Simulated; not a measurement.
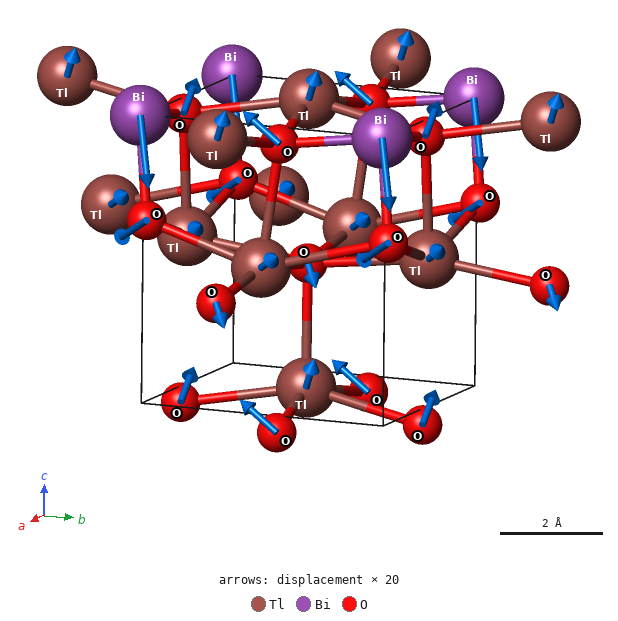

A relaxation of a crystal of Tl3BiO4 (a generated structure, set up in Cm) (coarse preliminary run). The starting structure is drawn; blue arrows show the displacements (the part carried along by the change of the cell is left out), 20 times their true length.

A ball-and-stick model of the cell of the calculation, seen slightly off an axis.

Computed with DFT PBE, scalar-relativistic, plane waves, PAW.

Input file:
```yaml
crystal:
  lattice:
    - [3.6673629071, -3.6127074525, 0.0]
    - [3.6673629071, 3.6127074525, 0.0]
    - [-0.2259164056, 0.0, 5.7694079549]
  atoms:
    - { symbol: Tl, position: [0.4847884055, 0.9880494058, 0.5061904835] }
    - { symbol: Tl, position: [0.9880494058, 0.4847884055, 0.5061904835] }
    - { symbol: Tl, position: [0.4865075967, 0.4865075967, 0.0212364039] }
    - { symbol: Bi, position: [0.9746203122, 0.9746203122, 0.9914957425] }
    - { symbol: O, position: [0.4889796711, 0.4889796711, 0.4524458082] }
    - { symbol: O, position: [0.9964143375, 0.559173215, 0.9417504805] }
    - { symbol: O, position: [0.559173215, 0.9964143375, 0.9417504805] }
    - { symbol: O, position: [0.0231844921, 0.0231844921, 0.6384078218] }
basis:
  ecutwfc: 420
kpoints:
  mp_grid: { grid: [4, 4, 4] }
hamiltonian:
  xc: pbe
scf:
  occupations: { method: gaussian, width: 0.1 }
  lower_state_search: "off"
output:
  forces: true
  stress: true
  eigenvalues: true
relax:
  adjacent_minimum: "off"
  f_tol: 0.04
  max_steps: 70
  cell: { stress_tol: 0.4 }
```

Launched with:
```bash
dft run input.yaml --threads 1 --pin off --max-ram 2048MiB --backend cpu --events-out ev --progress --plain --runs-dir out
```

What did the optimiser do to the structure, and how much energy did it gain?

The largest move relative to the cell is that of O8, 0.079 Å along [−2 −2 −1]. By element the largest moves are O 0.079 Å, Bi 0.074 Å, Tl 0.039 Å. The drawn cell changes as follows: a = b 5.148 → 5.082 Å (−1.3 %), c 5.774 → 5.947 Å (+3.0 %), α 91.6° → 91.4°, β 91.6° → 91.4°, γ 89.1° → 89.4°; the volume changes by +0.4 %. Some distances before and after: Tl1–O8 2.861 → 2.745 Å, Tl1–O7 2.533 → 2.613 Å, Tl3–O6 2.711 → 2.654 Å, Tl1–O5 2.606 → 2.571 Å. Among the angles between lasting bonds that change: Tl2–O6–Bi4 104.8° → 100.7°, Tl1–O8–Bi4 115.4° → 112.8°, Tl1–O8–Tl2 90.9° → 88.3°. The space group stays Cm (No. 8). After 4 accepted moves (6 points after the start) the energy has fallen by 38.0 meV per cell of the calculation. The largest force component goes from 0.16 to 0.022 eV/Å. The pressure goes from −0.13 to 0.05 GPa. The line search rejected the trial step at point 1 of the run, counted from 0. At 1 point the geometry stayed and the basis and grid were re-selected for the new cell (energy shift of 4.4 meV per cell of the calculation at most each time).

Run time: the PBE cell relaxation behind this (8 atoms in its input) took 1.7 min of wall time on one thread of Intel Xeon Platinum 8259CL (Skylake/Cascade Lake), with a peak memory of 0.52 GiB. The host was shared with other jobs. The program was a development build.
